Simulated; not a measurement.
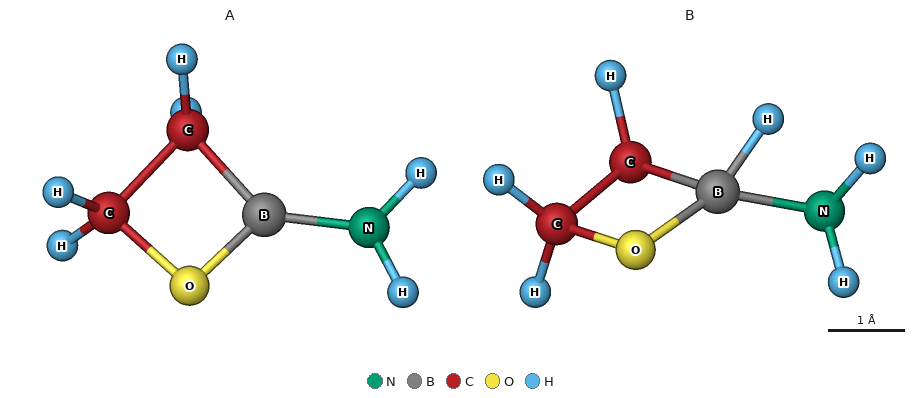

Two geometries of C2H6BNO, drawn at one scale. One is the start of a relaxation, the other its converged end. A ball-and-stick model, seen at a tilt.

Level of theory: UKS B3LYP/STO-3G. (collinear spin; force threshold 0.02 eV/Å; at most 50 steps)

> Which geometry has the lower energy?

Structure A is the relaxed one. The run was meant to prepare an end point of a later path (hydrogen shift) calculation, from a guessed geometry; whether the relaxed structure still is that end point isn't judged here. After 21 geometry steps the energy has fallen by 184.9 kcal/mol. The largest force component goes from 5.1 to 0.0067 eV/Å. The atom that moves furthest after the best rigid fit is an H atom (1.85 Å). By element the largest moves are H 1.85 Å, C 0.70 Å, O 0.63 Å, N 0.42 Å, B 0.32 Å. Near-neighbour distances that change, for instance: H–N 1.451 → 3.325 Å, B–H 1.170 → 2.326 Å, C–H 2.173 → 1.100 Å, C–O 1.395 → 1.504 Å. New bonds form: C–H (2.17 → 1.10 Å). Bonds break: B–H (1.17 → 2.33 Å). Bond angles that change, for instance: B–N–H 108.0° → 123.8°, B–N–H 109.8° → 123.4°, C–B–O 84.9° → 96.0°.

Limits of the set-up: STO-3G is a minimal basis, so the numbers are rough.

Timing: the B3LYP/STO-3G relaxation behind this (11 atoms in its input) took 27 s of wall time on one thread of AMD EPYC 9R45 (Zen 5), with a peak memory of 0.19 GiB. Command: `dft run input.yaml --threads 1 --pin off --max-ram 2048MiB --backend cpu --events-out ev --progress --plain --runs-dir out`. The host was shared, and the program was a development build.
